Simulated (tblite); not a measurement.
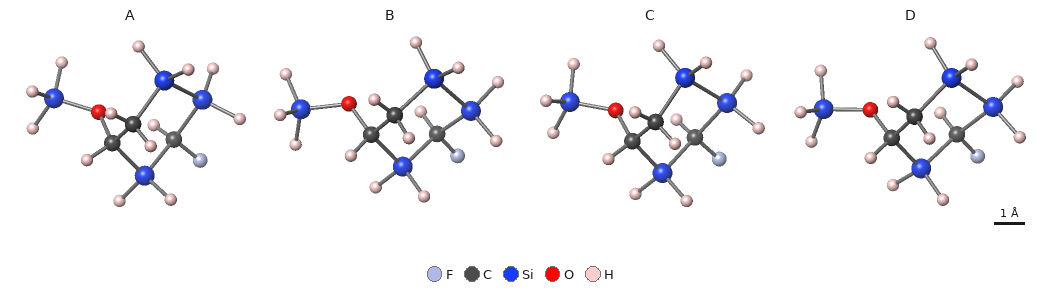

4 geometries from one relaxation of C₃H₁₃FOSi₄, in shuffled order. A ball-and-stick model, seen from a free direction.

These are results of GFN2-xTB geometry optimisation, gas phase in tblite, not measurements. 

Put them in the order of the run, from the start to the converged end.

Answer. B, D, C, A. They are steps 0, 33, 75, 116, at +13.8 kcal/mol, +1.67 kcal/mol, +0.40 kcal/mol relative to the last. An H atom moves most after the best rigid fit: 1.29 Å. Largest moves by element: H 1.29 Å, Si 0.59 Å, O 0.45 Å, C 0.34 Å, F 0.22 Å. Near-neighbour distances that change, for instance: C–Si 1.830 → 1.933 Å, C–Si 1.854 → 1.911 Å, O–Si 1.674 → 1.619 Å, C–F 1.360 → 1.402 Å. Bond angles that change, for instance: O–Si–H 109.5° → 99.4°, O–C–Si 114.4° → 105.3°, Si–C–C 117.8° → 110.0°. Among other motions, torsion angles change about C–O by about 25°. The energy falls by 13.8 kcal/mol in 116 geometry steps. The run took 1.3 s on 1 thread of Arm Neoverse V2, on a shared host.
